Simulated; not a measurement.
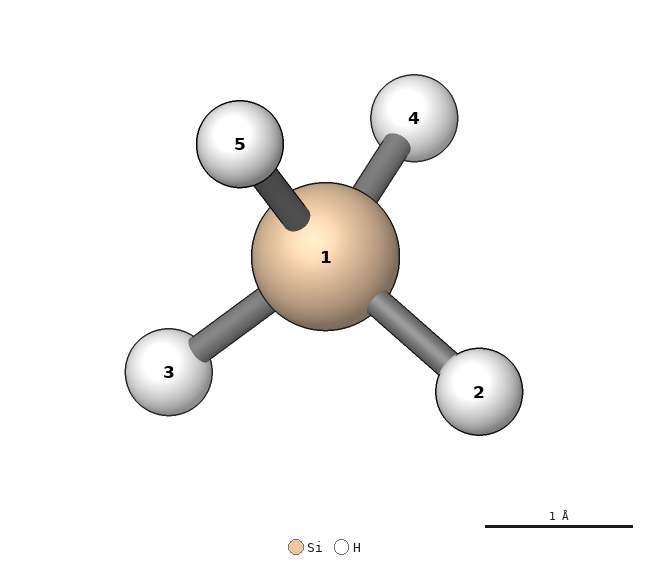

Numbered structure. The geometry was computed by an optimisation with PBE0-D4/def2-TZVP.

Question: How are the neighbours of atom 1 arranged?

Answer: Si1 has 4 neighbours (H2 at 1.48, H3 at 1.48, H4 at 1.48, H5 at 1.48 Å); the arrangement is tetrahedral.

The PBE0-D4/def2-TZVP relaxation behind this (5 atoms in its input) needed 0.91 s on 5 threads of AMD EPYC 7R13. The host was shared, so the time is rough. The program was a development build.
